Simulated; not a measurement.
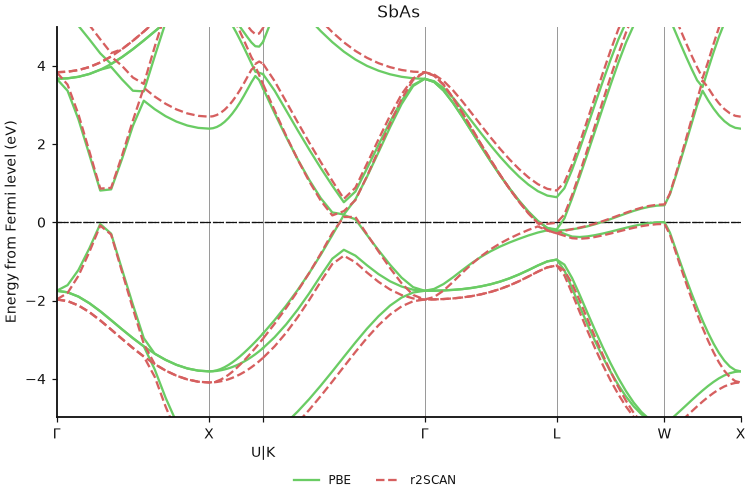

Band structures of SbAs, space group Fm-3m (No. 225), 2 atoms in the cell, by two methods on the same cell. Each is counted from its own Fermi level.

How do the methods compare?

Answer. Both give a metal. The 6 bands that come within 1 eV of the Fermi level differ by 0.21 eV on average and by 0.39 eV at most (between K and Γ).

Settings. PBE: DFT PBE, scalar-relativistic, plane waves, PAW, no spin polarisation, 16×16×16 k mesh, 420 eV cutoff, Gaussian smearing of 0.1 eV. r2SCAN: DFT r2SCAN, scalar-relativistic, plane waves, PAW, no spin polarisation, 16×16×16 k mesh, 500 eV cutoff.

Of two timed runs behind this (inputs of 2 atoms), the shorter took 29 s of wall time and the longer 51 s, on one thread of Arm Neoverse V1. The hosts were shared, and the program was a development build.
